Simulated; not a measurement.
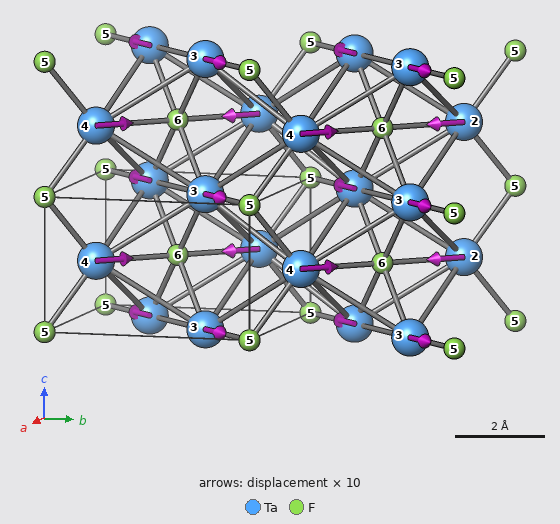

A relaxation of crystalline Ta$_{2}$F (a generated structure, set up in P4_2/mnm) (coarse preliminary run). The starting structure is drawn; purple arrows show the displacements (the part carried along by the change of the cell is left out), 10 times their true length.

The picture is a ball-and-stick view of the cell of the calculation, repeated 1 × 2 × 2 with one cell outlined, seen slightly off an axis.

The calculation used DFT PBE, scalar-relativistic, plane waves, PAW. Settings: plane-wave cutoff 420 eV; k-point mesh 4 × 4 × 6; occupations gaussian; smearing width 0.1 eV; no spin polarisation; cell and atoms relaxed; force threshold 0.04 eV/Å; at most 70 steps.

**What happened in the run?**

The largest moves relative to the cell, 0.099 Å, are those of Ta atoms. F stays in place. The volume changes by +27.6 %, with a = b 4.855 → 5.118 Å (+5.4 %), c 3.098 → 3.558 Å (+14.8 %). Near-neighbour distances that change, for instance: Ta–Ta 3.098 → 3.558 Å, Ta–Ta 2.654 → 2.996 Å, F–Ta 2.040 → 2.326 Å, Ta–Ta 2.932 → 3.148 Å. The space group stays P4_2/mnm (No. 136). Over 7 accepted moves (9 points after the start) the energy falls by 687 meV per atom. The largest force component goes from 2 to 0.00064 eV/Å. The pressure goes from 70.44 to 0.04 GPa. At 2 points the geometry stayed and the basis and grid were re-selected for the new cell (energy shift of 27.4 meV per atom at most each time). Cost: 32 s on 1 thread of Intel(R) Xeon(R) Platinum 8488C (Sapphire Rapids), on a shared host, peak memory 0.45 GiB.
